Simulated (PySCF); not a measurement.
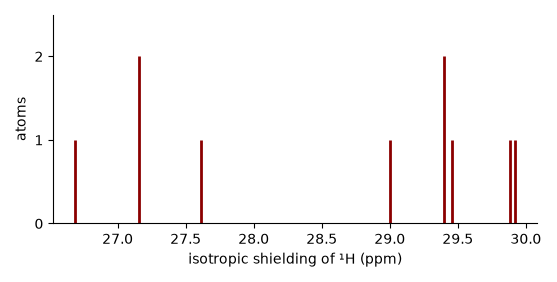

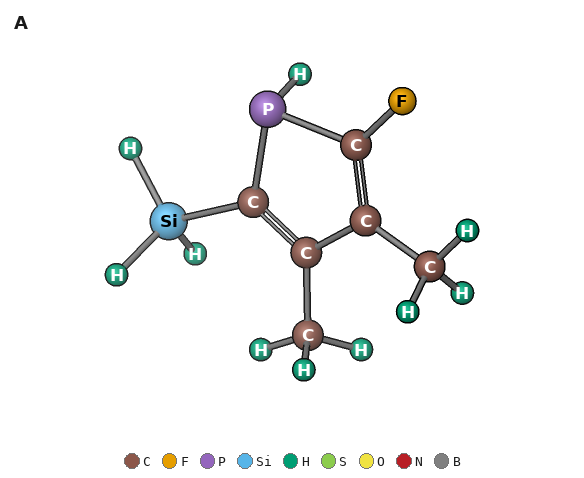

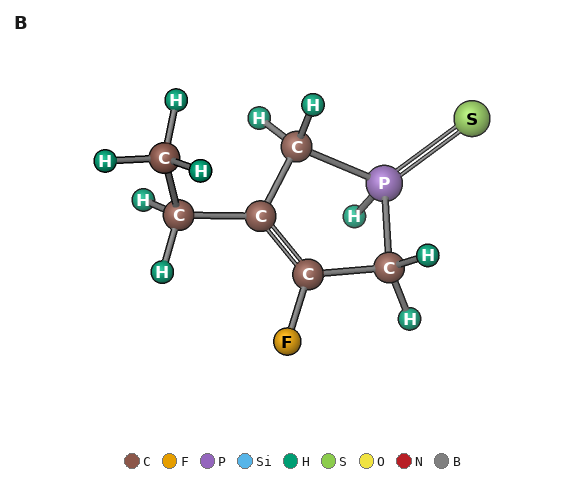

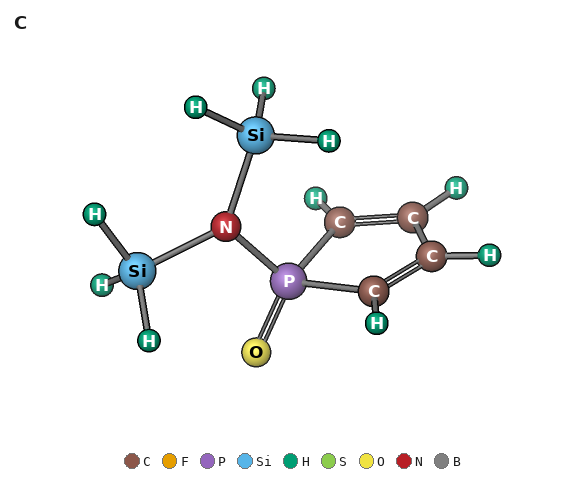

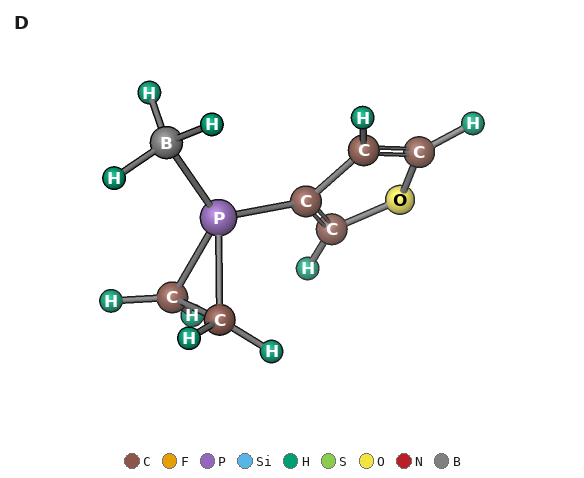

The sticks are computed shieldings of one of the molecules, for one fixed geometry (GFN2-xTB) with near-equal lines merged to their mean. Low shielding means a high chemical shift. Method: GIAO PBE0/pcSseg-1 NMR shielding, non-relativistic, gas phase (PySCF 2.14.0).

Match the spectrum to a structure.

A, `Cc1c(F)[pH]c([SiH3])c1C`. Its 10 H atoms give lines at 26.69, 27.16 (2 atoms), 27.61, 29.00, 29.40 (2 atoms), 29.46, 29.88, 29.92 ppm.

The geometry is semi-empirical. Around B, P, Si such bond lengths and angles can be off by a tenth of an ångström or more and by several degrees, and values that hang on the shape move with them.

Timing: 4 timed runs behind this (PBE0/pcSseg-1 NMR shielding; inputs of 19 atoms) took 2 to 2.2 min of wall time each, on one thread (processor not recorded).
